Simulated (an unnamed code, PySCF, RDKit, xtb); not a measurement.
# Solving CH5GeLiO, step by step, part 2 of 2

Only the formula CH5GeLiO is given. Aim: find the structure of lowest free energy at 400 K, then its properties.

xtb, the unnamed code and PySCF; isolated molecules.

### 11 c104a at CCSD(T)/def2-TZVP

Contents of input.yaml:

```yaml
crystal:
  periodic: [false, false, false]
  atoms:
    - {symbol: C, position_ang: [-0.165483, 1.945791, 1.962089]}
    - {symbol: Ge, position_ang: [-0.170240, 0.169409, 1.060157]}
    - {symbol: Li, position_ang: [-2.178206, -0.971672, 0.312695]}
    - {symbol: O, position_ang: [-1.572489, 0.505237, -0.297983]}
    - {symbol: H, position_ang: [-1.465375, 1.291262, -0.838127]}
    - {symbol: H, position_ang: [1.098302, 0.361257, 0.135677]}
    - {symbol: H, position_ang: [-0.065290, 2.770568, 1.238445]}
    - {symbol: H, position_ang: [0.690882, 2.002947, 2.653959]}
    - {symbol: H, position_ang: [-1.084539, 2.095000, 2.548561]}
basis:
  gaussian:
    orbitals: def2-TZVP
correlation:
  method: ccsd_t
  frozen_orbitals: {Li: 0, O: 1, H: 0, C: 1, Ge: 9}
```

Command:

```sh
$ dft run input.yaml --threads 2 --pin off --max-ram 4350MiB --events-out events.jsonl --progress --plain --runs-dir runs
```

Standard output (excerpt; [...] marks lines left out):

```text
Warning: RAYON_NUM_THREADS=2 ignored (pool sized by the plan → 2); use --threads N
Functional definition: HF
  name "HF"
[...]
1127 factors; integrals over basis functions are off by at most 1.4e-3 eV
[...]
mean field -59825.49514484 eV, -2198.5463953958 hartree, gradient 2.1e-6 eV, S^2 0.000000; 0 other end points of the search recorded, 0 dependent functions left out
11 core orbitals not correlated: weight in the atoms' cores, before any rotation towards them, 1.000 or more for the frozen orbitals, at most 0.000 for the correlated occupied ones
reference -59825.49514484 eV, -2198.5463953958 hartree; 16, 16 occupied and 127, 127 virtual orbitals, 1127 factors
second order -19.34466685 eV of doubles, -0.00000000 eV of singles
cycle   1  -19.46967965 eV  change   -1.3e-1 eV  update   1.0e-1
[...]
cycle   9  -20.09874092 eV  change   -8.9e-7 eV  update   2.6e-5
perturbative correction -0.70088047 eV, -0.0257568820 hartree
Total energy: -59846.29476622 eV, -2199.3107673832 hartree
```

It took 43 s on 2 threads of Arm Neoverse V1, shared host; peak memory 1.2 GiB.

### 12 Putting it together

Energies in kcal/mol from c732b; G adds the thermal terms to the CCSD(T)/def2-TZVP energy. The columns left of the relaxed level are at the tight-binding geometries, except for labels with r, relaxed at the screening level.

```tsv
label	SMILES	spin	r2SCAN-D4/def2-SVP	PBE0-D3(BJ)/def2-SVP	HF/def2-TZVP	MP2/def2-TZVP	CCSD(T)/def2-TZVP	G	share at equilibrium	T1
c732b	[Li][O][GeH2][CH3]	singlet	0.0	0.0	0.0	0.0	0.0	0.0	100.0 %	0.012
c104a	[Li][OH][GeH][CH3] ‡	singlet	9.0	7.0	11.7	12.5	10.5	11.4	< 0.1 %	0.012
c196ar	[Li][Ge@H]([CH3])[OH]	singlet	28.5	29.4	27.6	29.6	27.5	27.1	< 0.1 %	0.012
```

‡ marks the bonded skeleton alone, with all bonds drawn single: no Lewis structure was assigned that passes a check against the bond lengths.

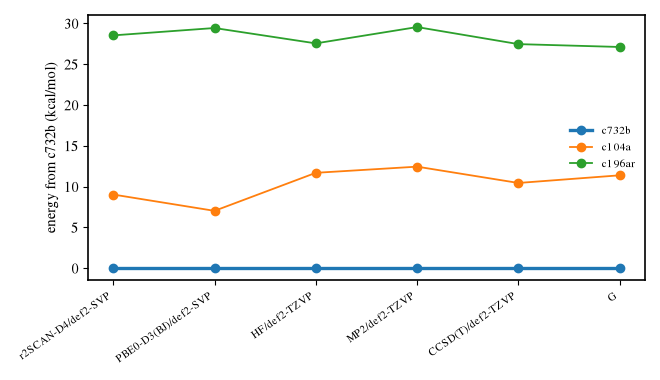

The finalists at each level, measured from c732b.

Lowest found: c732b, `[Li][O][GeH2][CH3]`, a singlet of point group Cs. Bond lengths: C1–Ge2 1.960 Å, Ge2–O4 1.732 Å, Li3–O4 1.601 Å, Ge2–H5 1.558 Å, Ge2–H6 1.558 Å, C1–H7 1.101 Å, C1–H8 1.100 Å, C1–H9 1.100 Å. Some angles: C1–Ge2–O4 111.2°, Ge2–O4–Li3 178.4°, C1–Ge2–H5 108.1°, C1–Ge2–H6 108.1°, O4–Ge2–H5 111.0°, O4–Ge2–H6 111.0°, Ge2–C1–H7 110.9°, Ge2–C1–H8 110.3°, Ge2–C1–H9 110.3°, H5–Ge2–H6 107.4°.

```xyz
9

C     1.1021    0.8312    0.3082
Ge    0.4805    1.8161    1.8851
Li   -0.7718    4.7971    1.0777
O    -0.1659    3.3609    1.4437
H    -0.5935    0.9482    2.6058
H     1.6831    1.9742    2.8623
H     1.5119   -0.1497    0.5943
H     0.2697    0.6705   -0.3935
H     1.8882    1.3998   -0.2111
```

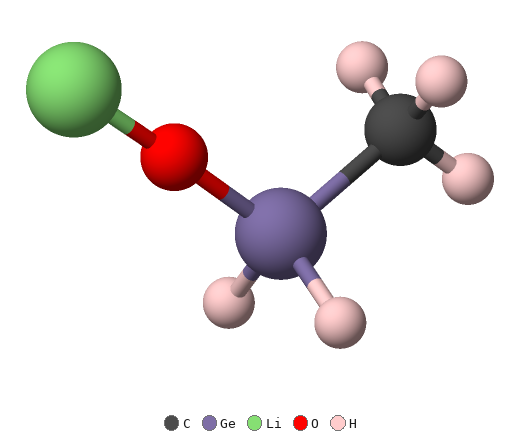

The lowest structure found, seen from a chosen angle (carbon dark grey, germanium purple, lithium green, oxygen red, hydrogen pink).

### 13 Density, orbitals and dipole (PBE0/def2-TZVPD)

Contents of input.yaml:

```yaml
crystal:
  periodic: [false, false, false]
  atoms:
    - {symbol: C, position_ang: [1.102077, 0.831228, 0.308160]}
    - {symbol: Ge, position_ang: [0.480542, 1.816086, 1.885112]}
    - {symbol: Li, position_ang: [-0.771803, 4.797074, 1.077694]}
    - {symbol: O, position_ang: [-0.165897, 3.360942, 1.443656]}
    - {symbol: H, position_ang: [-0.593478, 0.948201, 2.605753]}
    - {symbol: H, position_ang: [1.683127, 1.974150, 2.862287]}
    - {symbol: H, position_ang: [1.511855, -0.149705, 0.594282]}
    - {symbol: H, position_ang: [0.269729, 0.670515, -0.393476]}
    - {symbol: H, position_ang: [1.888214, 1.399827, -0.211078]}
basis:
  gaussian:
    orbitals: def2-TZVPD
hamiltonian:
  xc: pbe0
output:
  forces: true
  orbitals: {seedname: orbitals}
```

Command:

```sh
$ dft run input.yaml --threads 2 --pin off --max-ram 4350MiB --events-out events.jsonl --progress --plain --runs-dir runs
```

Standard output (excerpt; [...] marks lines left out):

```text
Warning: RAYON_NUM_THREADS=2 ignored (pool sized by the plan → 2); use --threads N
Functional definition: PBE0
  name "PBE0"
[...]
1204 factors; their error is unknown
[...]
mean field -59880.19092114 eV, -2200.5564281008 hartree, gradient 4.7e-5 eV, S^2 0.000000; 0 other end points of the search recorded, 0 dependent functions left out
[...]
reference -59880.19096255 eV, -2200.5564296225 hartree; 27, 27 occupied and 166, 166 virtual orbitals, 1204 factors
[...]
Atom 4 at    -0.593478     0.948201     2.605753 Å, force    -0.001131     0.031863     0.002572 eV/Å
Atom 5 at     1.683127     1.974150     2.862287 Å, force    -0.023373     0.021844     0.000106 eV/Å
Atom 6 at     1.511855    -0.149705     0.594282 Å, force    -0.104179     0.248272    -0.068332 eV/Å
Atom 7 at     0.269729     0.670515    -0.393476 Å, force     0.211249     0.037250     0.181986 eV/Å
Atom 8 at     1.888214     1.399827    -0.211078 Å, force    -0.197638    -0.146950     0.135947 eV/Å
Dipole moment:    -0.469715     1.134732    -0.369359 e Å
```

It took 5.7 s on 2 threads of Arm Neoverse V1, shared host.

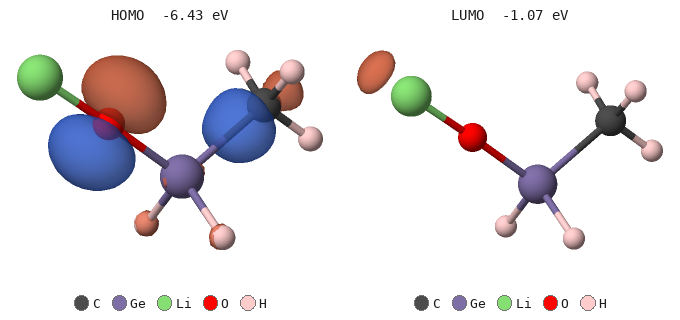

Frontier orbitals of this run, surfaces at ±0.2 Å^-3/2.

### 14 Frequencies after a tight-binding relaxation (GFN2-xTB)

Contents of start.xyz:

```xyz
9
c732b
C      1.102077     0.831228     0.308160
Ge     0.480542     1.816086     1.885112
Li    -0.771803     4.797074     1.077694
O     -0.165897     3.360942     1.443656
H     -0.593478     0.948201     2.605753
H      1.683127     1.974150     2.862287
H      1.511855    -0.149705     0.594282
H      0.269729     0.670515    -0.393476
H      1.888214     1.399827    -0.211078
```

Command:

```sh
$ xtb start.xyz --gfn 2 --ohess tight
```

Standard output (excerpt; [...] marks lines left out):

```text
[...]
         ::                     SUMMARY                     ::
         :::::::::::::::::::::::::::::::::::::::::::::::::::::
         :: total energy             -11.001684949585 Eh    ::
         :: gradient norm              0.000346962574 Eh/a0 ::
         :: HOMO-LUMO gap              3.328837896757 eV    ::
         ::.................................................::
         :: SCC energy               -11.090684953082 Eh    ::
         :: -> isotropic ES            0.079976083907 Eh    ::
         :: -> anisotropic ES          0.004996253182 Eh    ::
         :: -> anisotropic XC          0.001885629165 Eh    ::
         :: -> dispersion             -0.004347912902 Eh    ::
         :: repulsion energy           0.089000003497 Eh    ::
         :: add. restraining           0.000000000000 Eh    ::
         :: total charge              -0.000000000000 e     ::
         :::::::::::::::::::::::::::::::::::::::::::::::::::::
[...]
          | TOTAL ENERGY              -11.001684949585 Eh   |
          | TOTAL ENTHALPY            -10.940311315303 Eh   |
          | TOTAL FREE ENERGY         -10.978636970460 Eh   |
          | GRADIENT NORM               0.000346960389 Eh/α |
[...]
```

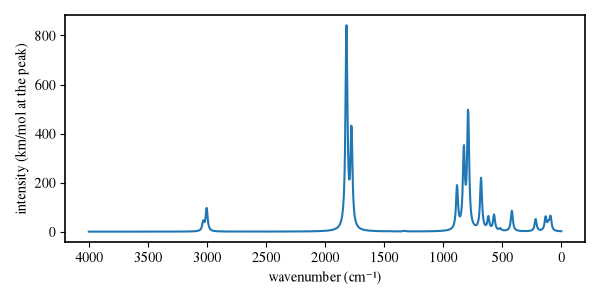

Harmonic infrared spectrum, unscaled, lines broadened by 10 cm⁻¹.

### 15 Electronic excitations (TD-PBE0/def2-SVPD)

An in-house driver calls PySCF's response routines at TD-PBE0/def2-SVPD; it has no typed input.

Standard output:

```text
coarse grid: 35224 points
cycle   1  E = -2199.9231402423  dE = -5.085e-01  |g| = 1.093e+00  |ddm| = 3.382e+00
cycle   2  E = -2196.9420909561  dE =  2.981e+00  |g| = 2.925e+00  |ddm| = 4.870e+00
cycle   3  E = -2200.1055410059  dE = -3.163e+00  |g| = 4.870e-01  |ddm| = 4.637e+00
cycle   4  E = -2200.1550673061  dE = -4.953e-02  |g| = 2.127e-01  |ddm| = 6.876e-01
cycle   5  E = -2200.1620237259  dE = -6.956e-03  |g| = 3.273e-02  |ddm| = 2.209e-01
cycle   6  E = -2200.1622613166  dE = -2.376e-04  |g| = 1.509e-02  |ddm| = 7.056e-02
cycle   7  E = -2200.1623109257  dE = -4.961e-05  |g| = 4.365e-03  |ddm| = 1.857e-02
cycle   8  E = -2200.1623150802  dE = -4.154e-06  |g| = 8.627e-04  |ddm| = 4.363e-03
final grid: 73168 points
cycle   9  E = -2200.1622640713  dE =  2.946e-07  |g| = 1.575e-03  |ddm| = 4.358e-03
cycle  10  E = -2200.1622624857  dE =  1.586e-06  |g| = 3.232e-03  |ddm| = 3.495e-03
cycle  11  E = -2200.1622645786  dE = -2.093e-06  |g| = 8.588e-05  |ddm| = 2.326e-03
cycle  12  E = -2200.1622645806  dE = -1.948e-09  |g| = 2.080e-05  |ddm| = 1.484e-04
cycle  13  E = -2200.1622645806  dE = -3.865e-11  |g| = 2.514e-06  |ddm| = 1.505e-05
converged SCF energy = -2200.1622645806

Static polarisability (au): isotropic 57.757, principal 52.220 57.535 63.517

Singlet excitations
state   eV       nm        f      main configurations
  1   4.3144    287.4   0.01656   H->L 0.98
  2   4.3243    286.7   0.01383   H-1->L 0.98
  3   5.9016    210.1   0.00050   H->L+1 0.52, H-1->L+2 0.46
  4   5.9031    210.0   0.00200   H-1->L+1 0.64, H->L+2 0.34
  5   5.9319    209.0   0.00010   H->L+2 0.64, H-1->L+1 0.34
  6   6.1678    201.0   0.10302   H-1->L+2 0.49, H->L+1 0.44
  7   6.2609    198.0   0.00142   H-1->L+3 0.96
  8   6.2673    197.8   0.02032   H->L+3 0.92

Triplet excitations (Tamm-Dancoff, eV): 4.2441 4.2543 5.6574
```

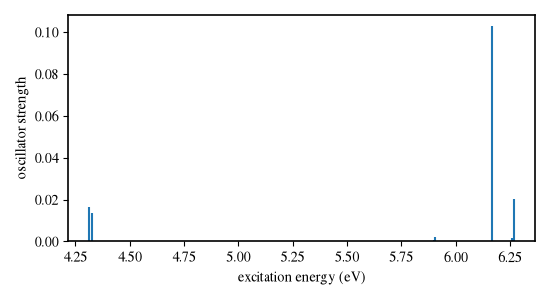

Vertical excitations as sticks.

The roots found:

```tsv
excited state	energy (eV)	strength
1	4.314	0.0166
2	4.324	0.0138
3	5.902	0.0005
4	5.903	0.0020
5	5.932	0.0001
6	6.168	0.1030
7	6.261	0.0014
8	6.267	0.0203
```

### 16 NMR shieldings (GIAO PBE0/pcSseg-1)

An in-house driver calls PySCF's response routines at GIAO PBE0/pcSseg-1; it has no typed input.

Standard output:

```text
coarse grid: 35224 points
cycle   1  E = -2199.9996151518  dE = -5.513e-01  |g| = 1.377e+00  |ddm| = 2.628e+00
cycle   2  E = -2197.0744524296  dE =  2.925e+00  |g| = 3.028e+00  |ddm| = 3.151e+00
cycle   3  E = -2200.1375630844  dE = -3.063e+00  |g| = 8.240e-01  |ddm| = 2.991e+00
cycle   4  E = -2200.2617959558  dE = -1.242e-01  |g| = 2.235e-01  |ddm| = 5.177e-01
cycle   5  E = -2200.2720262830  dE = -1.023e-02  |g| = 5.241e-02  |ddm| = 2.243e-01
cycle   6  E = -2200.2725126954  dE = -4.864e-04  |g| = 2.672e-02  |ddm| = 6.048e-02
cycle   7  E = -2200.2726680924  dE = -1.554e-04  |g| = 5.444e-03  |ddm| = 2.424e-02
cycle   8  E = -2200.2726745261  dE = -6.434e-06  |g| = 1.434e-03  |ddm| = 4.753e-03
final grid: 73168 points
cycle   9  E = -2200.2726432983  dE =  5.078e-07  |g| = 2.325e-03  |ddm| = 3.416e-03
cycle  10  E = -2200.2726407618  dE =  2.536e-06  |g| = 4.401e-03  |ddm| = 4.471e-03
cycle  11  E = -2200.2726442858  dE = -3.524e-06  |g| = 4.425e-04  |ddm| = 2.846e-03
cycle  12  E = -2200.2726443133  dE = -2.748e-08  |g| = 4.364e-05  |ddm| = 2.920e-04
cycle  13  E = -2200.2726443137  dE = -4.152e-10  |g| = 4.218e-06  |ddm| = 4.456e-05
converged SCF energy = -2200.2726443137

GIAO shielding tensors (ppm)
atom      isotropic    diamagn.    paramagn.     s11        s22        s33       span
  0 C      181.411     251.995     -70.585    167.884    184.215    192.133     24.249
  1 Ge    1366.764    2752.960   -1386.195   1208.467   1299.380   1592.446    383.979
  2 Li      88.898      99.470     -10.572     79.328     79.526    107.840     28.512
  3 O      290.813     394.823    -104.010    272.009    285.532    314.896     42.887
  4 H       26.035      27.529      -1.494     19.721     21.746     36.638     16.917
  5 H       26.035      26.402      -0.367     19.721     21.746     36.638     16.917
  6 H       31.322      30.968       0.354     26.930     27.906     39.130     12.201
  7 H       30.940      32.236      -1.296     26.870     28.411     37.539     10.670
  8 H       30.940      29.417       1.523     26.870     28.411     37.540     10.670
```

Isotropic shieldings, averaged over atoms that the bond graph makes equivalent (absolute, not shifts):

```tsv
atoms	shielding (ppm)
C1	181.4
Ge2	1366.8
Li3	88.9
O4	290.8
H5, H6	26.04
H7, H8, H9	31.07
```

### 17 The cation at the same geometry (PBE0/def2-TZVPD)

Changes to input.yaml since step 13:

```diff
@@ -15,6 +15,7 @@
     orbitals: def2-TZVPD
+total_charge: 1
+magnetization:
+  spin_polarized: true
+  initial_magnetization: 1
 hamiltonian:
   xc: pbe0
-output:
-  forces: true
-  orbitals: {seedname: orbitals}
```

Command:

```sh
$ dft run input.yaml --threads 2 --pin off --max-ram 4350MiB --events-out events.jsonl --progress --plain --runs-dir runs
```

Standard output (excerpt; [...] marks lines left out):

```text
Warning: RAYON_NUM_THREADS=2 ignored (pool sized by the plan → 2); use --threads N
Functional definition: PBE0
  name "PBE0"
[...]
1204 factors; their error is unknown
[...]
mean field -59871.78721962 eV, -2200.2475977660 hartree, gradient 5.3e-6 eV, S^2 0.760137; 2 other end points of the search recorded, 0 dependent functions left out
reference -59871.78725761 eV, -2200.2475991622 hartree; 27, 26 occupied and 166, 167 virtual orbitals, 1204 factors
Total energy: -59871.78725761 eV, -2200.2475991622 hartree
```

It took 30 s on 2 threads of Arm Neoverse V1, shared host; peak memory 0.86 GiB.

Difference from the parent: 8.40 eV.

### 18 The anion at the same geometry (PBE0/def2-TZVPD)

Changes to input.yaml since step 17:

```diff
@@ -13,9 +13,6 @@
 basis:
-  gaussian:
-    orbitals: def2-TZVPD
-total_charge: 1
-magnetization:
-  spin_polarized: true
-  initial_magnetization: 1
-hamiltonian:
-  xc: pbe0
+  gaussian: {orbitals: def2-TZVPD}
+magnetization: {spin_polarized: true, initial_magnetization: 1}
+scf: {lower_state_search: off}
+hamiltonian: {xc: {name: PBE0}}
+total_charge: -1
```

Command:

```sh
$ dft run input.yaml --threads 2 --pin off --max-ram 4350MiB --events-out events.jsonl --progress --plain --runs-dir runs
```

Standard output (excerpt; [...] marks lines left out):

```text
Warning: RAYON_NUM_THREADS=2 ignored (pool sized by the plan → 2); use --threads N
Functional definition: PBE0
  name "PBE0"
[...]
1204 factors; their error is unknown
[...]
mean field -59880.58332349 eV, -2200.5708486211 hartree, gradient 5.3e-6 eV, S^2 0.750119; 0 other end points of the search recorded, 0 dependent functions left out
reference -59880.58339191 eV, -2200.5708511353 hartree; 28, 27 occupied and 165, 166 virtual orbitals, 1204 factors
Total energy: -59880.58339191 eV, -2200.5708511353 hartree
Checks for a lower state left out: stability, starts, cluster_reference, orbital_swaps, neighbouring_geometries, increment
```

Run time: 5.7 s. Hardware: 2 threads of Arm Neoverse V1, shared host; peak memory 0.52 GiB.

Parent less the species with the added electron: 0.39 eV.

### 19 The triplet at the same geometry (PBE0/def2-TZVPD)

Changes to input.yaml since step 18:

```diff
@@ -1 +1,3 @@
+basis:
+  gaussian: {orbitals: def2-TZVPD}
 crystal:
@@ -12,7 +14,3 @@
     - {symbol: H, position_ang: [1.888214, 1.399827, -0.211078]}
-basis:
-  gaussian: {orbitals: def2-TZVPD}
-magnetization: {spin_polarized: true, initial_magnetization: 1}
-scf: {lower_state_search: off}
+magnetization: {spin_polarized: true, initial_magnetization: 2}
 hamiltonian: {xc: {name: PBE0}}
-total_charge: -1
```

Command:

```sh
$ dft run input.yaml --threads 2 --pin off --max-ram 4350MiB --events-out events.jsonl --progress --plain --runs-dir runs
```

Standard output (excerpt; [...] marks lines left out):

```text
Warning: RAYON_NUM_THREADS=2 ignored (pool sized by the plan → 2); use --threads N
Functional definition: PBE0
  name "PBE0"
[...]
1204 factors; their error is unknown
[...]
mean field -59875.87573048 eV, -2200.3978477688 hartree, gradient 6.3e-6 eV, S^2 2.006366; 2 other end points of the search recorded, 0 dependent functions left out
reference -59875.87577588 eV, -2200.3978494374 hartree; 28, 26 occupied and 165, 167 virtual orbitals, 1204 factors
Total energy: -59875.87577588 eV, -2200.3978494374 hartree
```

Wall time 45 s (2 threads of Arm Neoverse V1, shared host); peak memory 0.8 GiB.

It lies 4.32 eV above the singlet.

### 20 Results

The summary covers parts 1 to 2.

| quantity | value |
| --- | --- |
| lowest structure found | [Li][O][GeH2][CH3], singlet, Cs |
| next finalist | [Li][OH][GeH][CH3] ‡, singlet, 11.4 kcal/mol higher in G |
| share at equilibrium, among the finalists | 100.0 % |
| funnel | 67 starts, 44 minima at GFN2-xTB, 10 screening runs, 4 rescued, 3 relaxed, 3 ranked |
| harmonic wavenumbers, lowest and highest (PBE0-D3(BJ)/def2-SVP) | 93 and 3170 cm⁻¹ |
| rotational constants, same geometry | 0.3873, 0.1225, 0.09827 cm⁻¹ |
| dipole moment (PBE0/def2-TZVPD) | 6.16 D |
| HOMO energy (PBE0/def2-TZVPD) | -6.43 eV |
| LUMO energy (PBE0/def2-TZVPD) | -1.07 eV |
| HOMO–LUMO gap (PBE0/def2-TZVPD) | 5.36 eV |
| lowest excitation (TD-PBE0/def2-SVPD) | 4.31 eV (f = 0.017) |
| lowest triplet excitation, same level, Tamm-Dancoff | 4.24 eV |
| vertical ionisation energy | 8.40 eV |
| vertical electron affinity | 0.39 eV |
| vertical triplet less singlet | +4.32 eV |

**Reading.** The search ends on `[Li][O][GeH2][CH3]`. Among the finalists first place is clear (11.4 kcal/mol); structures outside the list aren't covered. r2SCAN-D4/def2-SVP, PBE0-D3(BJ)/def2-SVP, HF/def2-TZVP and MP2/def2-TZVP already put its bonding pattern lowest among the structures in one piece. Lowest found is not proven lowest: the search is finite, and each finalist counts with one conformer. Patterns outside the rules of the enumeration were met only by chance. Bonds to the alkali or alkaline-earth atom are largely ionic, and its place along soft bends is ill-defined. The lowest isomer need not be the one that is made and kept in a bottle, which depends on barriers.

‡ marks the bonded skeleton alone, with all bonds drawn single: no Lewis structure was assigned that passes a check against the bond lengths.
